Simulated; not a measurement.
# Layer-resolved density of states of 1T-TaSe₂ bilayer

The density of states of 1T-TaSe₂ bilayer, projected onto the atoms of each layer (PBE-D4, 18 × 18 k-points in the plane). Symbols along the top name the layers, the dashed line is the Fermi level. The brightest or darkest 1 % of values share one colour.

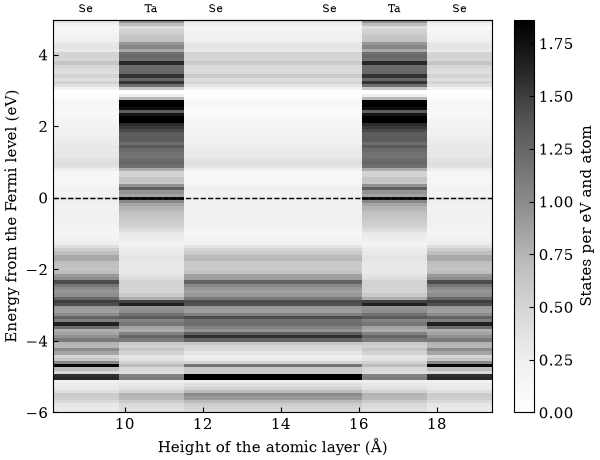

Within 1 eV of the Fermi level the Ta layers at 10.7 and 16.9 Å have the most states, 0.82 per eV and atom, and the Se layers at 9.0, 12.3, 15.2 and 18.6 Å the fewest, 0.21. Spin–orbit coupling is left out.

Unless a measurement is named, the values are calculated.

Cost of the run (SCF, bands and DOS, PBE-D4, TaSe2, 6 atoms, k-mesh 18×18×1, cutoff 420 eV): 40 s of wall time on 4 threads of Arm Neoverse V1, shared host.
